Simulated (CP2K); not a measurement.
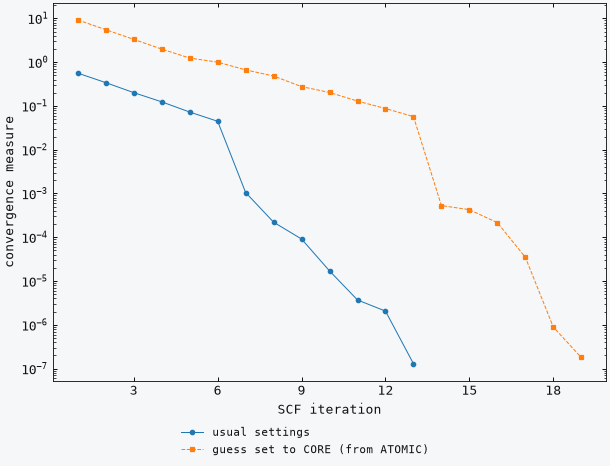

Two SCF runs that differ in one setting.
C₂HNa (SMILES C#[C][Na]); RKS PBE, 6-31G (CP2K).

Q: Which runs converged, and in how many iterations?

A: “usual settings” converged in 13 iterations. “guess set to CORE (from ATOMIC)” converged in 19 iterations. A core-Hamiltonian guess ignores the electrons' repulsion and starts much further from the solution. Both end at the same energy within 1 meV.
